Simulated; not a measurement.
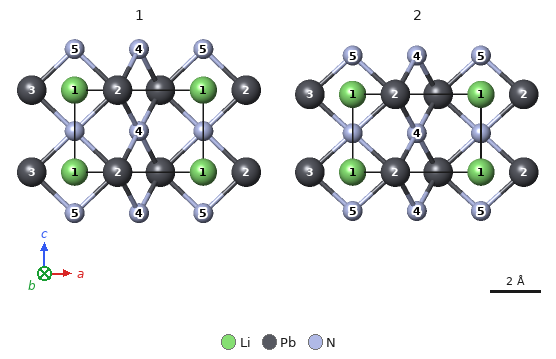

Two geometries of crystalline LiPb2N3 (built on the YB2Ru3-191 type type), drawn at one scale. One is the start of a relaxation, the other its converged end. Style: ball-and-stick. Shown: the cell of the calculation, along the b axis.

These are results of DFT, PBEsol, plane waves, PAW, not measurements. Set-up: plane-wave cutoff 420 eV; k-point mesh 6 × 6 × 6; occupations fermi dirac; smearing width 0.03 eV; no spin polarisation; cell and atoms relaxed; force threshold 0.01 eV/Å; at most 120 steps.

> Which of the two is the end point?

Structure 2 is the relaxed one. No atom moves by more than 0.005 Å relative to the cell. The volume changes by −5.8 %, with a = b 6.029 → 6.011 Å (−0.3 %), c 3.327 → 3.154 Å (−5.2 %). Some distances before and after: N–Pb 2.408 → 2.345 Å. Among the angles between lasting bonds that change: Pb–N–Pb 92.6° → 95.5°, N–Pb–N 87.4° → 84.5°, Pb–N–Pb 87.4° → 84.5°. The space group stays P6/mmm (No. 191). The energy falls by 38.2 meV per atom in 4 accepted moves (6 points after the start). All forces vanish by symmetry, so only the cell relaxes. Pressure: −5.05 GPa at the start and 0.00 GPa at the end. The SCF was repeated twice at an unchanged geometry on a basis and grid sized afresh for the cell, which shifted the energy by 1.1 meV per atom at most. The run took 25 s on 2 threads of AMD EPYC 7R43 64-Core Processor (Zen 3), on a shared host, peak memory 0.48 GiB.
